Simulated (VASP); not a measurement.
# FeGe2 with PBEsol + U: from relaxation to properties, part 6 of 13

What structure does FeGe2 take at this level, and what are its properties? The start is a computed cell from the Materials Project.

VASP 6.6.1, plane waves and PAW; the level of theory is named at each step.

Still holding for the runs below: The k-mesh is coarse for a metal. A U on the itinerant d states of such a compound is hard to justify; it moves the bands at the Fermi level and favours large moments.

So far. Step 6 (Magnetic order: antiferromagnetic, q = (1/2, 0, 0)): The energy lies +5.8 meV an atom from the first pattern. The run ends antiferromagnetic with a largest moment of 2.70 μB, and the mesh shows no gap. Step 7 (The orders side by side): The session goes on in the lowest magnetic state found: antiferromagnetic, q = (1/2, 1/2, 1/2). The next one lies 19.2 meV an atom higher.

## (8) Full relaxation (PBEsol + U)

This step: PBEsol, DFT+U (Fe d 5 eV), spin-polarised from an antiferromagnetic start; plane waves and PAW (Fe, Ge_d) (VASP 6.6.1).

The start need not lie at this functional's minimum. ISIF = 3 frees volume, shape and positions, and EDIFFG sets the threshold on forces and stress at which the search stops.

Contents of INCAR:

```
SYSTEM = FeGe2
PREC = Accurate
ENCUT = 410
EDIFF = 1E-06
NELM = 100
ISMEAR = 0
SIGMA = 0.05
LREAL = .FALSE.
ALGO = Normal
GGA = PS
NBANDS = 95
ISPIN = 2
MAGMOM = 2.75 -2.75 2.75 -2.75 0 0 0 0 0 0 0 0
LDAU = .TRUE.
LDAUTYPE = 2
LDAUL = 2 -1
LDAUU = 5 0
LDAUJ = 0 0
LDAUPRINT = 1
LASPH = .TRUE.
LMAXMIX = 4
LORBIT = 11
LWAVE = .FALSE.
LCHARG = .FALSE.
KPAR = 8
IBRION = 2
NSW = 60
ISIF = 3
EDIFFG = -0.01
```

Contents of POSCAR:

```
FeGe2
1.0
    0.0000000000      0.0000000000      4.9028060200
    0.0000000000      5.9191131272      0.0000000000
   -5.9191131272      0.0000000000      0.0000000000
Fe Ge
4 8
Direct
    0.7500000000      0.0000000000      0.0000000000
    0.2500000000      0.5000000000      0.5000000000
    0.2500000000      0.0000000000      0.0000000000
    0.7500000000      0.5000000000      0.5000000000
    0.0000000000      0.1548926100      0.3451073900
    0.5000000000      0.6548926100      0.8451073900
    0.0000000000      0.3451073900      0.8451073900
    0.5000000000      0.8451073900      0.3451073900
    0.5000000000      0.1548926100      0.6548926100
    0.0000000000      0.6548926100      0.1548926100
    0.5000000000      0.3451073900      0.1548926100
    0.0000000000      0.8451073900      0.6548926100
```

Contents of KPOINTS:

```
Automatic mesh
0
Gamma
5 4 4
0 0 0
```

PAW data sets: Fe and Ge_d (PBE family, release 64).

The run is started by

```sh
$ mpirun -np 8 vasp_std
```

Output:

```text
[... set-up lines as in an earlier step ...]
 entering main loop
       N       E                     dE             d eps       ncg     rms          rms(c)
DAV:   1     0.169599782728E+04    0.16960E+04   -0.46628E+04  8031   0.372E+03
DAV:   2     0.344801274864E+03   -0.13512E+04   -0.12681E+04  6840   0.973E+02
DAV:   3    -0.215164485845E+02   -0.36632E+03   -0.34135E+03  6840   0.267E+02
DAV:   4    -0.620808907768E+02   -0.40564E+02   -0.38698E+02  7642   0.965E+01
DAV:   5    -0.636341674279E+02   -0.15533E+01   -0.15308E+01  7722   0.223E+01    0.279E+01
DAV:   6    -0.700671149818E+02   -0.64329E+01   -0.48560E+01  7731   0.670E+01    0.401E+01
DAV:   7    -0.597432499947E+02    0.10324E+02   -0.24610E+01  7532   0.517E+01    0.956E+00
DAV:   8    -0.603018777911E+02   -0.55863E+00   -0.33206E+00  8498   0.767E+00    0.611E+00
DAV:   9    -0.603756353774E+02   -0.73758E-01   -0.52229E-01  8968   0.587E+00    0.215E+00
DAV:  10    -0.604438783857E+02   -0.68243E-01   -0.17209E-01  8362   0.236E+00    0.105E+00
DAV:  11    -0.604980167064E+02   -0.54138E-01   -0.69658E-02  8204   0.124E+00    0.620E-01
DAV:  12    -0.605263765586E+02   -0.28360E-01   -0.19720E-02  8435   0.612E-01    0.339E-01
DAV:  13    -0.605360573916E+02   -0.96808E-02   -0.13231E-02  7900   0.448E-01    0.232E-01
DAV:  14    -0.605396577054E+02   -0.36003E-02   -0.46578E-03  8234   0.281E-01    0.135E-01
DAV:  15    -0.605400336155E+02   -0.37591E-03   -0.13980E-03  7798   0.165E-01    0.764E-02
DAV:  16    -0.605401229817E+02   -0.89366E-04   -0.14608E-04  8025   0.548E-02    0.411E-02
DAV:  17    -0.605401476547E+02   -0.24673E-04   -0.57590E-05  6592   0.293E-02    0.152E-02
DAV:  18    -0.605401511253E+02   -0.34705E-05   -0.11764E-05  6132   0.179E-02    0.702E-03
DAV:  19    -0.605401522578E+02   -0.11326E-05   -0.13322E-06  5036   0.621E-03    0.280E-03
DAV:  20    -0.605401527308E+02   -0.47300E-06   -0.43164E-07  4493   0.312E-03
   1 F= -.60540153E+02 E0= -.60536708E+02  d E =-.605402E+02  mag=    -0.0000
 curvature:   0.00 expect dE= 0.000E+00 dE for cont linesearch  0.000E+00
 trial: gam= 0.00000 g(F)=  0.473E-03 g(S)=  0.383E+00 ort = 0.000E+00 (trialstep = 0.100E+01)
 search vector abs. value=  0.384E+00
 bond charge predicted
       N       E                     dE             d eps       ncg     rms          rms(c)
DAV:   1    -0.672929410864E+02   -0.67528E+01   -0.10465E+02  7852   0.103E+02    0.180E+01
DAV:   2    -0.639101935347E+02    0.33827E+01   -0.17274E+01  7872   0.438E+01    0.163E+01
DAV:   3    -0.615486604605E+02    0.23615E+01   -0.49903E+00  7532   0.263E+01    0.755E+00
DAV:   4    -0.608617968518E+02    0.68686E+00   -0.18109E+00  8692   0.823E+00    0.323E+00
DAV:   5    -0.607205778626E+02    0.14122E+00   -0.30751E-01  7981   0.446E+00    0.104E+00
DAV:   6    -0.607006017609E+02    0.19976E-01   -0.88239E-02  8468   0.241E+00    0.523E-01
DAV:   7    -0.607004042959E+02    0.19747E-03   -0.64591E-03  7681   0.533E-01    0.207E-01
DAV:   8    -0.607005156050E+02   -0.11131E-03   -0.61385E-04  8151   0.168E-01    0.114E-01
DAV:   9    -0.607005493179E+02   -0.33713E-04   -0.80105E-05  8614   0.438E-02    0.321E-02
DAV:  10    -0.607005531669E+02   -0.38490E-05   -0.23352E-05  8307   0.336E-02    0.122E-02
DAV:  11    -0.607005570600E+02   -0.38931E-05   -0.86845E-06  6533   0.181E-02    0.598E-03
DAV:  12    -0.607005595891E+02   -0.25291E-05   -0.29246E-06  5405   0.783E-03    0.389E-03
DAV:  13    -0.607005599415E+02   -0.35241E-06   -0.15288E-06  5038   0.662E-03
   2 F= -.60700560E+02 E0= -.60697866E+02  d E =-.160407E+00  mag=     0.0000
[...]
3 F= -.60703531E+02 E0= -.60700418E+02  d E =-.163379E+00  mag=    -0.0000
[...]
4 F= -.60703522E+02 E0= -.60700474E+02  d E =-.163369E+00  mag=    -0.0000
[...]
5 F= -.60706852E+02 E0= -.60704170E+02  d E =-.332985E-02  mag=    -0.0000
[...]
6 F= -.60707623E+02 E0= -.60704988E+02  d E =-.410129E-02  mag=    -0.0000
[...]
7 F= -.60707900E+02 E0= -.60705083E+02  d E =-.277031E-03  mag=     0.0000
[...]
8 F= -.60707896E+02 E0= -.60705058E+02  d E =-.273312E-03  mag=     0.0000
 curvature:  -0.69 expect dE=-0.128E-03 dE for cont linesearch -0.390E-05
 ZBRENT: interpolating
 opt :   1.1988  next Energy=   -60.707902 (dE=-0.279E-03)
 bond charge predicted
       N       E                     dE             d eps       ncg     rms          rms(c)
DAV:   1    -0.607079161120E+02   -0.19801E-04   -0.55485E-04 10034   0.159E-01    0.290E-02
DAV:   2    -0.607079068764E+02    0.92356E-05   -0.51141E-05  7923   0.741E-02    0.266E-02
DAV:   3    -0.607079020382E+02    0.48382E-05   -0.12452E-05  6077   0.413E-02    0.121E-02
DAV:   4    -0.607079003517E+02    0.16865E-05   -0.33047E-06  6390   0.105E-02    0.541E-03
DAV:   5    -0.607078997551E+02    0.59658E-06   -0.10582E-06  3829   0.913E-03
   9 F= -.60707900E+02 E0= -.60705073E+02  d E =-.276575E-03  mag=     0.0000
 curvature:  -0.28 expect dE=-0.192E-04 dE for cont linesearch -0.497E-05
 trial: gam=-0.10400 g(F)=  0.172E-04 g(S)=  0.505E-04 ort = 0.102E-03 (trialstep = 0.115E+01)
 search vector abs. value=  0.529E-04
 reached required accuracy - stopping structural energy minimisation
```

The job ended after 5.5 min (8 MPI ranks of Intel Xeon 6975P-C (Granite Rapids), shared host; peak memory 3.8 GiB; 37 min of CPU time).

Parts of OUTCAR (step 8):

```text
   NELECT =     144.0000    total number of electrons

atom =   1  type =  1  l = 2

 onsite density matrix

spin component  1

  0.9229 -0.0000 -0.0000  0.0000 -0.0000
 -0.0000  0.9325  0.0000  0.0000 -0.0000
 -0.0000  0.0000  0.9264 -0.0000 -0.0000
  0.0000  0.0000 -0.0000  0.9325  0.0000
 -0.0000 -0.0000 -0.0000  0.0000  0.9109

spin component  2

  0.1467  0.0000  0.0000 -0.0000  0.0000
  0.0000  0.1539 -0.0000 -0.0000  0.0000
  0.0000 -0.0000  0.5893  0.0000  0.0000
 -0.0000 -0.0000  0.0000  0.1539 -0.0000
  0.0000  0.0000  0.0000 -0.0000  0.7116

 occupancies and eigenvectors

  o =  0.1467  v =  0.0000  0.0000  0.0000  0.0000  0.0000  1.0000  0.0000  0.0000  0.0000  0.0000      0.0000  0.0000  0.0000  0.0000  0.0000  0.0000  0.0000  0.0000  0.0000  0.0000
  o =  0.1539  v =  0.0000  0.0000  0.0000  0.0000  0.0000  0.0000  0.0848 -0.0000 -0.9964  0.0000      0.0000  0.0000  0.0000  0.0000  0.0000  0.0000  0.0000  0.0000  0.0000  0.0000
  o =  0.1539  v =  0.0000  0.0000  0.0000  0.0000  0.0000  0.0000 -0.9964  0.0000 -0.0848  0.0000      0.0000  0.0000  0.0000  0.0000  0.0000  0.0000  0.0000  0.0000  0.0000  0.0000
  o =  0.5893  v =  0.0000  0.0000  0.0000  0.0000  0.0000  0.0000  0.0000  1.0000 -0.0000 -0.0000      0.0000  0.0000  0.0000  0.0000  0.0000  0.0000  0.0000  0.0000  0.0000  0.0000
  o =  0.7116  v =  0.0000  0.0000  0.0000  0.0000  0.0000  0.0000 -0.0000 -0.0000 -0.0000 -1.0000      0.0000  0.0000  0.0000  0.0000  0.0000  0.0000  0.0000  0.0000  0.0000  0.0000
  o =  0.9109  v =  0.0000  0.0000 -0.0000  0.0000 -1.0000  0.0000  0.0000  0.0000  0.0000  0.0000      0.0000  0.0000  0.0000  0.0000  0.0000  0.0000  0.0000  0.0000  0.0000  0.0000
  o =  0.9229  v =  1.0000  0.0000  0.0000  0.0000  0.0000  0.0000  0.0000  0.0000  0.0000  0.0000      0.0000  0.0000  0.0000  0.0000  0.0000  0.0000  0.0000  0.0000  0.0000  0.0000
  o =  0.9264  v =  0.0000 -0.0000  1.0000  0.0000 -0.0000  0.0000  0.0000  0.0000  0.0000  0.0000      0.0000  0.0000  0.0000  0.0000  0.0000  0.0000  0.0000  0.0000  0.0000  0.0000
  o =  0.9325  v =  0.0000  0.3046  0.0000  0.9525  0.0000  0.0000  0.0000  0.0000  0.0000  0.0000      0.0000  0.0000  0.0000  0.0000  0.0000  0.0000  0.0000  0.0000  0.0000  0.0000
  o =  0.9325  v =  0.0000 -0.9525 -0.0000  0.3046  0.0000  0.0000  0.0000  0.0000  0.0000  0.0000      0.0000  0.0000  0.0000  0.0000  0.0000  0.0000  0.0000  0.0000  0.0000  0.0000

atom =   2  type =  1  l = 2

 onsite density matrix

spin component  1

  0.1467 -0.0000  0.0000  0.0000  0.0000
 -0.0000  0.1539 -0.0000 -0.0000  0.0000
  0.0000 -0.0000  0.5893 -0.0000 -0.0000
  0.0000 -0.0000 -0.0000  0.1539  0.0000
  0.0000  0.0000 -0.0000  0.0000  0.7116

spin component  2

  0.9229  0.0000 -0.0000 -0.0000 -0.0000
  0.0000  0.9325  0.0000  0.0000 -0.0000
 -0.0000  0.0000  0.9264  0.0000  0.0000
 -0.0000  0.0000  0.0000  0.9325  0.0000
 -0.0000 -0.0000  0.0000  0.0000  0.9109

 occupancies and eigenvectors

  o =  0.1467  v =  1.0000  0.0000  0.0000  0.0000  0.0000  0.0000  0.0000  0.0000  0.0000  0.0000      0.0000  0.0000  0.0000  0.0000  0.0000  0.0000  0.0000  0.0000  0.0000  0.0000
  o =  0.1539  v =  0.0000  1.0000  0.0000 -0.0023 -0.0000  0.0000  0.0000  0.0000  0.0000  0.0000      0.0000  0.0000  0.0000  0.0000  0.0000  0.0000  0.0000  0.0000  0.0000  0.0000
  o =  0.1539  v =  0.0000  0.0023  0.0000  1.0000 -0.0000  0.0000  0.0000  0.0000  0.0000  0.0000      0.0000  0.0000  0.0000  0.0000  0.0000  0.0000  0.0000  0.0000  0.0000  0.0000
  o =  0.5893  v =  0.0000  0.0000 -1.0000  0.0000 -0.0000  0.0000  0.0000  0.0000  0.0000  0.0000      0.0000  0.0000  0.0000  0.0000  0.0000  0.0000  0.0000  0.0000  0.0000  0.0000
  o =  0.7116  v =  0.0000  0.0000 -0.0000  0.0000  1.0000  0.0000  0.0000  0.0000  0.0000  0.0000      0.0000  0.0000  0.0000  0.0000  0.0000  0.0000  0.0000  0.0000  0.0000  0.0000
[...]
o =  0.7116  v =  0.0000 -0.0000 -0.0000 -0.0000  1.0000  0.0000  0.0000  0.0000  0.0000  0.0000      0.0000  0.0000  0.0000  0.0000  0.0000  0.0000  0.0000  0.0000  0.0000  0.0000
  o =  0.9109  v =  0.0000  0.0000  0.0000  0.0000  0.0000  0.0000  0.0000  0.0000  0.0000 -1.0000      0.0000  0.0000  0.0000  0.0000  0.0000  0.0000  0.0000  0.0000  0.0000  0.0000
  o =  0.9229  v =  0.0000  0.0000  0.0000  0.0000  0.0000  1.0000  0.0000  0.0000  0.0000  0.0000      0.0000  0.0000  0.0000  0.0000  0.0000  0.0000  0.0000  0.0000  0.0000  0.0000
  o =  0.9264  v =  0.0000  0.0000  0.0000  0.0000  0.0000  0.0000  0.0000 -1.0000 -0.0000 -0.0000      0.0000  0.0000  0.0000  0.0000  0.0000  0.0000  0.0000  0.0000  0.0000  0.0000
  o =  0.9325  v =  0.0000  0.0000  0.0000  0.0000  0.0000  0.0000 -0.9968 -0.0000 -0.0802 -0.0000      0.0000  0.0000  0.0000  0.0000  0.0000  0.0000  0.0000  0.0000  0.0000  0.0000
  o =  0.9325  v =  0.0000  0.0000  0.0000  0.0000  0.0000  0.0000 -0.0802 -0.0000  0.9968  0.0000      0.0000  0.0000  0.0000  0.0000  0.0000  0.0000  0.0000  0.0000  0.0000  0.0000

 E-fermi :   7.3839

 spin component 1
 k-point     1 :       0.0000    0.0000    0.0000
  band No.  band energies     occupation
    ...
     67       5.0374      1.00000
     68       5.4338      1.00000
     69       5.4813      1.00000
     70       5.6203      1.00000
     71       7.1887      1.00000
     72       7.4103      0.22760
     73       7.5471      0.00000
     74       7.7044      0.00000
     75       7.7045      0.00000
     76       7.8051      0.00000
    ...

 k-point     2 :       0.2000    0.0000    0.0000
  band No.  band energies     occupation
    ...
     67       5.6465      1.00000
     68       5.7701      1.00000
     69       5.8207      1.00000
     70       5.8208      1.00000
     71       5.8505      1.00000
     72       7.5394      0.00001
     73       7.5898      0.00000
     74       7.5898      0.00000
     75       7.8786      0.00000
     76       8.0624      0.00000
    ...

  Total       -0.0346017     -0.0346017      0.1008223      0.0000000     -0.0000000     -0.0000000
  in kB       -0.3045427     -0.3045427      0.8873756      0.0000000     -0.0000000     -0.0000000
  external PRESSURE =       0.0927634 kB  Pullay stress =       0.0000000 kB

 POSITION                                       TOTAL-FORCE (eV/Angst)
 -----------------------------------------------------------------------------------
     -0.00000     -0.00000      3.72203        -0.000000     -0.000000     -0.000000
     -3.02824      3.02824      1.24068        -0.000000     -0.000000     -0.000000
     -0.00000     -0.00000      1.24068        -0.000000     -0.000000     -0.000000
     -3.02824      3.02824      3.72203        -0.000000     -0.000000     -0.000000
     -2.09662      0.93163      0.00000        -0.004716     -0.004716     -0.000000
     -5.12486      3.95987      2.48135        -0.004716     -0.004716     -0.000000
     -5.12486      2.09662      0.00000        -0.004716      0.004716      0.000000
     -2.09662      5.12486      2.48135        -0.004716      0.004716      0.000000
     -3.95987      0.93163      2.48135         0.004716     -0.004716     -0.000000
     -0.93163      3.95987      0.00000         0.004716     -0.004716     -0.000000
     -0.93163      2.09662      2.48135         0.004716      0.004716      0.000000
     -3.95987      5.12486      0.00000         0.004716      0.004716      0.000000
 -----------------------------------------------------------------------------------
    total drift:                                0.000000     -0.000000      0.000000

  FREE ENERGIE OF THE ION-ELECTRON SYSTEM (eV)
  ---------------------------------------------------
  free  energy   TOTEN  =       -60.7078997551 eV

  energy  without entropy=      -60.7022453353  energy(sigma->0) =      -60.70507255

 reached required accuracy - stopping structural energy minimisation

 magnetization (x)
# of ion       s       p       d       tot
------------------------------------------
    1        0.012   0.008   2.867   2.887
    2       -0.012  -0.008  -2.867  -2.887
    3        0.012   0.008   2.867   2.887
    4       -0.012  -0.008  -2.867  -2.887
    5        0.000   0.000   0.000   0.000
    6        0.000   0.000   0.000   0.000
    7        0.000   0.000   0.000   0.000
    8        0.000   0.000   0.000   0.000
    9        0.000   0.000   0.000   0.000
   10        0.000   0.000   0.000   0.000
   11        0.000   0.000   0.000   0.000
   12        0.000   0.000   0.000   0.000
--------------------------------------------------
tot          0.000  -0.000   0.000   0.000

[... 8 parts as in an earlier step ...]

[... 9 further parts left out ...]
```

CONTCAR:

```
FeGe2
   1.00000000000000
    -0.0000000000000000   -0.0000000000000000    4.9627019843060971
    -0.0000000000000000    6.0564872030382579    0.0000000000000000
    -6.0564872030382579    0.0000000000000000   -0.0000000000000000
  Fe              Ge
     4     8
Direct
     0.7500000000000000    0.0000000000000000    0.0000000000000000
     0.2500000000000000    0.5000000000000000    0.5000000000000000
     0.2500000000000000    0.0000000000000000    0.0000000000000000
     0.7500000000000000    0.5000000000000000    0.5000000000000000
     0.0000000000000000    0.1538229864696220    0.3461770135303779
     0.5000000000000000    0.6538229864696220    0.8461770135303780
     0.0000000000000000    0.3461770135303779    0.8461770135303780
     0.5000000000000000    0.8461770135303780    0.3461770135303779
     0.5000000000000000    0.1538229864696220    0.6538229864696220
     0.0000000000000000    0.6538229864696220    0.1538229864696220
     0.5000000000000000    0.3461770135303779    0.1538229864696220
     0.0000000000000000    0.8461770135303780    0.6538229864696220
```

The magnetic order is the lowest of the few collinear ones that converged above; longer or canted patterns were not tried. The cell is doubled for it, so bands and modes from the zone boundary of the chemical cell fold onto Γ and the labels are those of the larger cell. The run keeps the 16 symmetry operations of its start, so it cannot find a distortion of lower symmetry.

Step by step:

```csv
step,energy less that of the first step (eV),largest force (eV/Å),pressure (GPa),volume (Å³)
1,0.0000,0.0350,5.24,171.77
2,-0.1604,0.0683,-0.71,183.67
3,-0.1634,0.0683,-0.02,182.13
4,-0.1634,0.0678,-0.05,182.34
5,-0.1667,0.0427,-0.12,182.37
6,-0.1675,0.0224,-0.12,182.39
7,-0.1677,0.0071,0.04,182.05
8,-0.1677,0.0055,0.09,182.02
9,-0.1677,0.0067,0.01,182.04
```

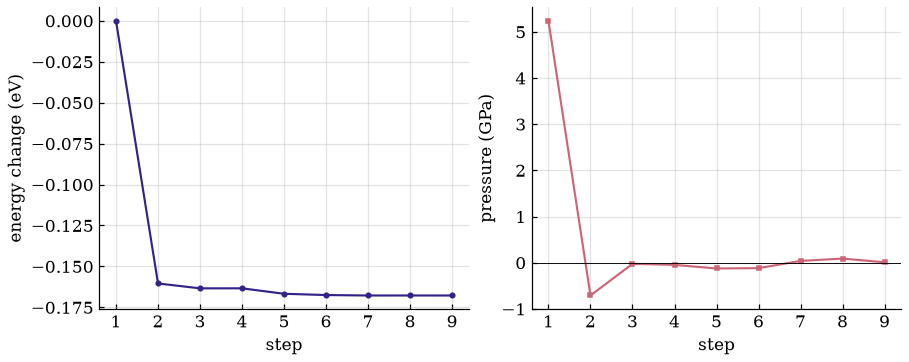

Energy and pressure along the relaxation.

```csv
cell as run,before,after,change
a (Å),4.903,4.963,+1.2 %
b (Å),5.919,6.056,+2.3 %
c (Å),5.919,6.056,+2.3 %
volume (Å³/atom),14.31,15.17,+6.0 %
```

The relaxed structure:

```xyz
12
Lattice="0.0000 0.0000 4.9627 0.0000 6.0565 0.0000 -6.0565 0.0000 0.0000" Properties=species:S:1:pos:R:3 pbc="T T T"
Fe    0.0000    0.0000    3.7220
Fe   -3.0282    3.0282    1.2407
Fe    0.0000    0.0000    1.2407
Fe   -3.0282    3.0282    3.7220
Ge   -2.0966    0.9316    0.0000
Ge   -5.1249    3.9599    2.4814
Ge   -5.1249    2.0966    0.0000
Ge   -2.0966    5.1249    2.4814
Ge   -3.9599    0.9316    2.4814
Ge   -0.9316    3.9599    0.0000
Ge   -0.9316    2.0966    2.4814
Ge   -3.9599    5.1249    0.0000
```

Numbers from this step:

```yaml
irreducible_k_points: 18
symmetry_operations: 16
free_energy_toten: -60.7079 eV
energy_at_zero_smearing: -60.7051 eV
fermi_energy: 7.384 eV
pressure: 0.009276 GPa
scf_cycles_over_all_ionic_steps: 84
```

Spin moment in the PAW sphere by atom:

```csv
atom,spin moment in the PAW sphere (μB)
Fe1,2.89
Fe2,-2.89
Fe3,2.89
Fe4,-2.89
Ge5,0.00
Ge6,0.00
Ge7,0.00
Ge8,0.00
Ge9,0.00
Ge10,0.00
Ge11,0.00
Ge12,0.00
```

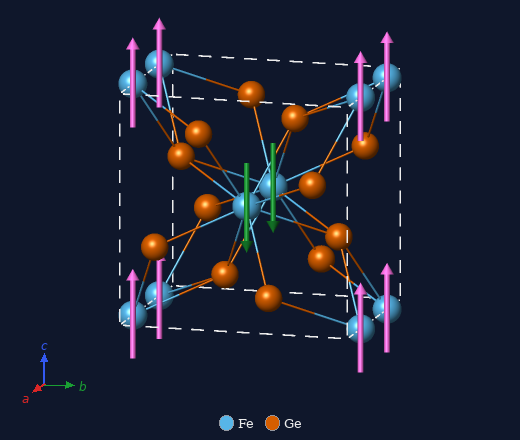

Spin moment in the PAW sphere as arrows, the longest 2.89 μB. Up and down stand for the sign. Arrows give size and sign along the axis of quantisation, drawn up and down the page. The two directions have two colours. Some periodic images of atoms are drawn too.

It ends with a largest force of 0.007 eV/Å and a pressure of 0.01 GPa.

[end of part 6 of 13]

[Lines on the potential files, build, host, timing and source positions are cut from VASP's logs without a mark.]

[Logs are printed without paths, hosts, clocks, repeated set-up lines and the standing remarks that a program may print on its own settings, such as how far it seeks lower states.]

[Hosts, paths, dates, database ids (printed as entryN), source tags and the programs' standing remarks are cut or masked in the printed files.]

[A measured line is paired with the nearest computed mode of its activity, which favours agreement.]

[In band tables of VASP the shares of atoms and orbitals are scaled to a sum of 1 inside the atoms' spheres.]
